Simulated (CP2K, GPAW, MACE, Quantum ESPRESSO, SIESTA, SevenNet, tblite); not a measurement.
# Site energies of Ge in place of Si in H-capped Ge nanowire along [001] with a Si core (41 atoms) across programs

Aim: compare the energies of Ge in place of Si at unlike sites of H-capped Ge nanowire along [001] with a Si core (41 atoms), with plane waves as the reference.

The results are calculated values.

### Step 1. The cell

The cell holds 41 atoms (12 Ge, 9 Si and 20 H), with edges of 22.50, 22.50 and 5.66 Å. Recipe: round section of size parameter 5.53 Å cut from diamond-structure Ge (a = 5.658 Å) along [001], 1 period, broken bonds capped with H, 12 Å of vacuum, Si core of radius 3.04 Å. Then the atoms were relaxed with MACE MP-0b3 medium in the fixed cell. Regions: wire, 21 atoms; hydrogen, 20 atoms.

### Step 2. The reference input

Quantum ESPRESSO 7.5: Kohn-Sham DFT, PBE, SSSP efficiency 1.3.0 pseudopotentials, plane waves. Its input, pw.in, for the unchanged cell:

```
&control
  calculation = 'scf'
  pseudo_dir = './pseudo'
  outdir = './tmp'
  disk_io = 'none'
  tprnfor = .true.
/
&system
  ibrav = 0
  nat = 41
  ntyp = 3
  ecutwfc = 60
  ecutrho = 480
  nosym = .true.
  occupations = 'smearing'
  smearing = 'fd'
  degauss = 0.003675
/
&electrons
  conv_thr = 2.0e-07
  electron_maxstep = 100
  mixing_beta = 0.4
  mixing_mode = 'local-TF'
  diagonalization = 'david'
/
ATOMIC_SPECIES
Ge 72.630 Ge.upf
Si 28.085 Si.upf
H 1.008 H.upf
CELL_PARAMETERS angstrom
22.50010 0.00000 0.00000
0.00000 22.50010 0.00000
0.00000 0.00000 5.65800
ATOMIC_POSITIONS crystal
Ge 0.32675 0.41680 0.51279
Ge 0.32725 0.49977 0.23118
Ge 0.32668 0.58279 0.51342
Ge 0.41703 0.32654 0.98686
[... 35 atom lines left out ...]
H 0.64592 0.67767 0.09285
H 0.56714 0.72910 0.83709
K_POINTS gamma
```

```console
$ OMP_NUM_THREADS=1 mpirun -np 4 pw.x -in pw.in > output.txt
```

Wall time 5.1 min (4 MPI ranks of Arm Neoverse V1, shared host); peak memory 7.2 GiB.

It converged with an r.m.s. force component of 0.16 eV/Å.

### Step 3. The levels

The levels share the cells and solve them as single points, though not every level runs every cell. CPU time is summed over a level's finished runs, on a host shared with the other runs, so it is rough; the force column is the median over cells of the r.m.s. difference of force components from the reference.

| level | basis or training data | k-points | runs finished | CPU time | peak memory (GiB) | force difference (meV/Å) |
| --- | --- | --- | --- | --- | --- | --- |
| QE, PBE | plane waves, SSSP efficiency, 60/480 Ry | Γ | 6 of 6 | 2.1 h | 7.3 | reference |
| CP2K double zeta, PBE | DZVP-UZH, GTH-PBE potentials, 450 Ry | Γ | 5 of 5 | - | - | 20 |
| CP2K triple zeta, PBE | TZV2P-UZH, GTH-PBE potentials, 450 Ry | Γ | 5 of 5 | - | - | 20 |
| GPAW dzp, PBE | dzp orbitals, PAW, h 0.18 Å | Γ | 5 of 5 | - | - | 147 |
| SIESTA DZP, PBE | DZP orbitals, shift 0.01 Ry, mesh 300 Ry | Γ | 5 of 5 | - | - | 99 |
| CP2K double zeta, LDA | DZVP-MOLOPT-SR, GTH-PADE potentials, 450 Ry | Γ | 5 of 5 | - | - | 186 |
| CP2K double zeta, PBE+D3(BJ) | DZVP-UZH, GTH-PBE potentials, 450 Ry | Γ | 5 of 5 | - | - | 32 |
| CP2K double zeta, r2SCAN | DZVP-UZH, GTH-SCAN potentials, 600 Ry | Γ | 5 of 5 | - | - | 229 |
| tblite GFN1-xTB | tight binding with its own dispersion term | Γ | 5 of 5 | - | - | 227 |
| MACE MP-0b3 medium | trained on PBE(+U) plane-wave data | - | 6 of 6 | - | - | 156 |
| SevenNet 0 | trained on PBE(+U) plane-wave data | - | 6 of 6 | - | - | 190 |

The reference's own r.m.s. force component runs from 154 to 175 meV/Å over these cells. MACE MP-0b3 medium relaxed the atoms, so in the cells that it relaxed its own forces are small, and its entry isn't an independent test there.

### Step 4. The sites

Each changed cell was relaxed with MACE MP-0b3 medium before the single points. Neighbours are the site's nearest atoms before the change.

```csv
site,nearest atoms,their mean distance (Å),atoms within 6 Å,largest move on relaxing (Å),longest force left in the reference (eV/Å)
Si7,Si2Ge2,2.37,39,0.11,0.53
Si20,Si2Ge2,2.37,39,0.11,0.53
Si8,Si3Ge,2.37,44,0.13,0.51
Si17,Si3Ge,2.37,44,0.13,0.52
Si9,Si4,2.40,50,0.07,0.53
```

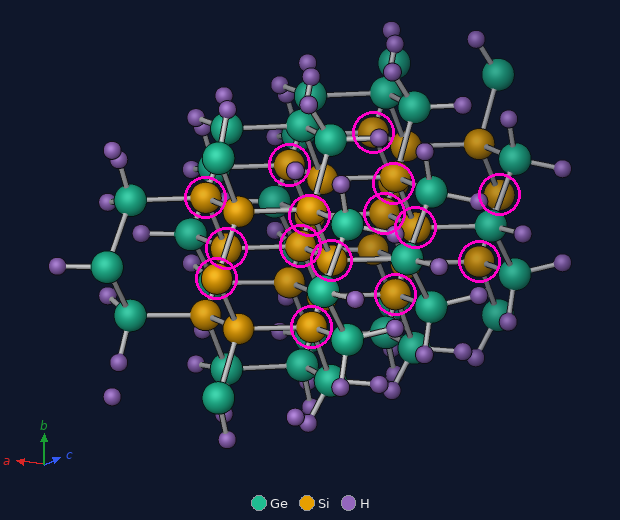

The unchanged cell with the tried sites ringed (germanium teal, silicon orange, hydrogen purple). Bonds to atoms that aren't drawn are left out. 1×1×3 cells are drawn.

### Step 5. Site energies

All changed cells hold the same atoms, so within one level their energies compare with no chemical potential. Energies in eV, less that of Si7, the reference's cheapest site; the last column is the largest deviation from the reference once each row's mean is taken off.

```csv
level,Si7,Si20,Si8,Si17,Si9,cheapest,largest deviation
"QE, PBE",0.00,0.00,0.05,0.06,0.18,Si7,-
"CP2K double zeta, PBE",0.00,0.00,0.05,0.06,0.17,Si7,0.01
"CP2K triple zeta, PBE",0.00,0.00,0.06,0.06,0.17,Si7,0.01
"GPAW dzp, PBE",0.00,0.01,0.05,0.06,0.17,Si7,0.01
"SIESTA DZP, PBE",0.00,0.00,0.00,0.00,0.03,Si7,0.10
"CP2K double zeta, LDA",0.00,0.00,0.06,0.06,0.22,Si7,0.03
"CP2K double zeta, PBE+D3(BJ)",0.00,0.00,0.06,0.06,0.18,Si7,0.00
"CP2K double zeta, r2SCAN",0.00,0.00,0.05,0.05,0.26,Si7,0.06
tblite GFN1-xTB,0.00,0.01,0.20,0.21,0.44,Si7,0.15
MACE MP-0b3 medium,0.00,0.00,-0.10,-0.10,-0.34,Si9,0.35
SevenNet 0,0.00,0.00,0.10,0.11,0.24,Si7,0.03
```

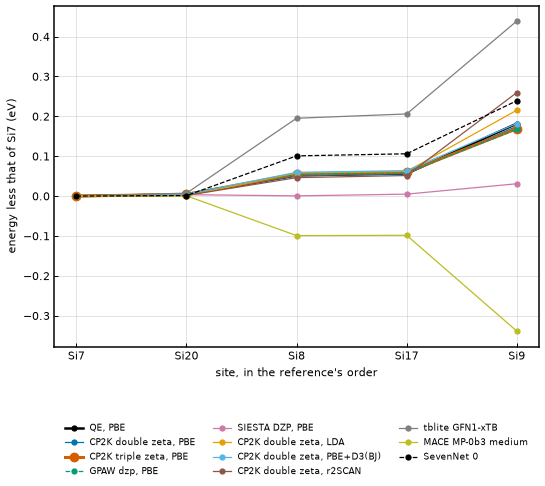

Site energies by level.

### Step 6. What came out

In the reference the cheapest site is Si7 (Si2Ge2) and the dearest Si9 (Si4), 0.18 eV higher. 9 of the 10 other levels pick the same cheapest site; MACE MP-0b3 medium picks Si9. The two cheapest sites lie only 0.0040 eV apart in the reference, so their order is fragile.

CP2K double zeta, PBE+D3(BJ) follows the reference most closely (0.00 eV at worst) and MACE MP-0b3 medium least (0.35 eV). The other programs at PBE deviate by 0.10 eV at most, the learned potentials by 0.03 to 0.35 eV. Si7 and Si20 agree at every level, so these two are likely equivalent sites. Si8 and Si17 agree at every level, so these two are likely equivalent sites. The reference's gap of 2.55 eV in the unchanged cell becomes 2.59 eV (Si7), 2.59 eV (Si20), 2.57 eV (Si8), 2.57 eV (Si17) and 2.52 eV (Si9).

Caveats: The geometries are those of MACE MP-0b3 medium; forces of up to 0.53 eV/Å remain in the reference, so relaxing in DFT would lower the energies, by amounts that can differ from site to site and can change the order. For MACE MP-0b3 medium alone these are relaxed energies. Defects interact with their periodic images. Only 5 of the 9 Si sites are compared. Learned potentials don't solve for electrons, so the charge or spin state of a defect can't be set in them. The cell is under 6 Å thick along one periodic direction, so every atom has periodic images of itself close by, which move with it. The reference samples only Γ, in a cell whose periodic width is 6 Å. The reference isn't exact: its cutoffs and mesh weren't converged further here. SIESTA's automatically made basis is far from complete, and its potentials were converted by us (checked for H, C, O, Si, Ge and Ca alone). The learned potentials mimic data converged in k, so the sampling error of the reference's coarse mesh counts against them here, while programs on the same mesh share it. Spin–orbit coupling is left out. Where levels are smeared, the DFT runs use Fermi–Dirac occupations at 580 K (0.05 eV), and energies are free energies.

[Logs are printed without paths, hosts, clocks, repeated set-up lines and the standing remarks that a program may print on its own settings, such as how far it seeks lower states.]

[Hosts, paths, dates, database ids (printed as entryN), source tags and the programs' standing remarks are cut or masked in the printed files.]
